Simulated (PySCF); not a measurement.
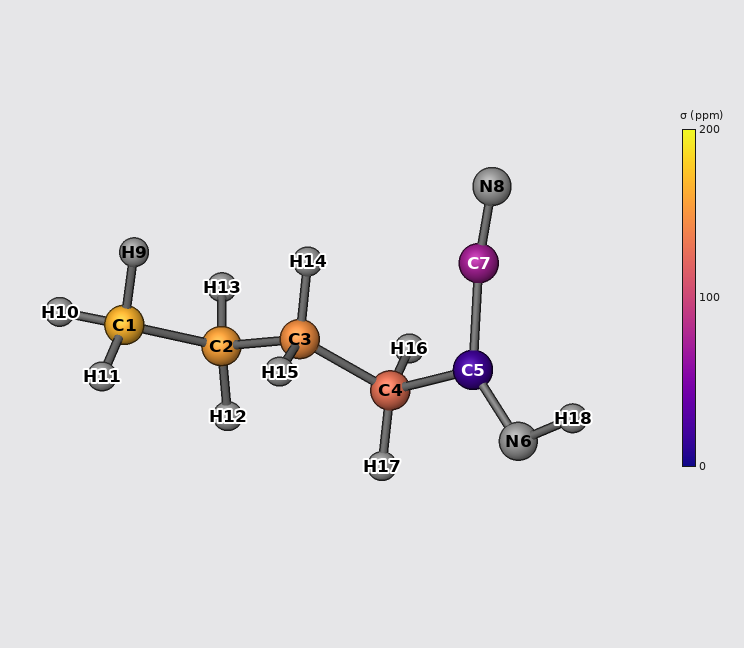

Atoms are coloured by their isotropic NMR shieldings (C only, the others grey). Geometry: a frame of a GFN2-xTB molecular-dynamics simulation, not a minimum. Properties computed with GIAO PBE0/pcSseg-1 NMR shielding, non-relativistic, gas phase (PySCF 2.14.0).

List the isotropic NMR shieldings of the C atoms.

```json
{"atom": "C1", "σ (ppm)": "167.8"}
{"atom": "C2", "σ (ppm)": "157.2"}
{"atom": "C3", "σ (ppm)": "148.1"}
{"atom": "C4", "σ (ppm)": "130.4"}
{"atom": "C5", "σ (ppm)": "19.6"}
{"atom": "C7", "σ (ppm)": "73.6"}
```

The PBE0/pcSseg-1 NMR shielding run behind this (18 atoms in its input) took 23 s of wall time on one thread of Intel Xeon Platinum 8488C, with a peak memory of 0.88 GiB. The host was shared, so the time is rough.
